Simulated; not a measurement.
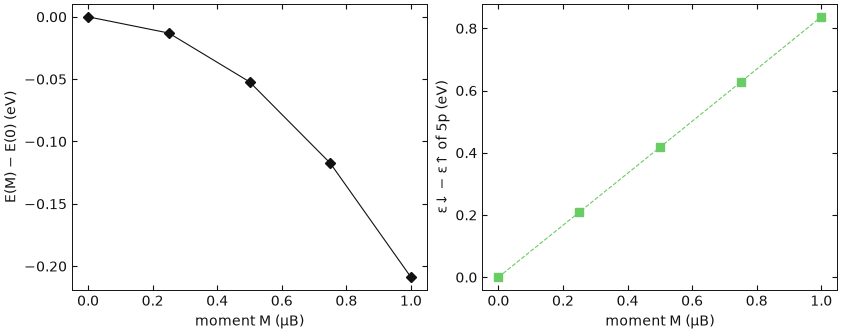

For Ba³⁺ in [Kr] 4d10 5s2 5p5, the spin moment of the 5p shell is fixed at a series of values. Method: scalar-relativistic Kohn-Sham, PBEsol, spin-polarised, spherical densities, finite nucleus; computed with the in-house radial solver. The plot shows the energy and the exchange splitting.

Question: Describe both curves.

Answer: The energy falls with the moment, to −0.209 eV at M = 1 μB, the largest moment run; with one electron or hole in the shell the exact energy would hardly depend on M, so most of the fall is the functional's fractional-spin error. A fit E = −I M²/4 gives an exchange integral I of about 0.84 eV, and the exchange splitting grows nearly in proportion to M, to 0.837 eV (0.84 eV per μB).

Cost: 5 timed runs behind this needed 0.2 s of wall time each, on one thread (processor not recorded).
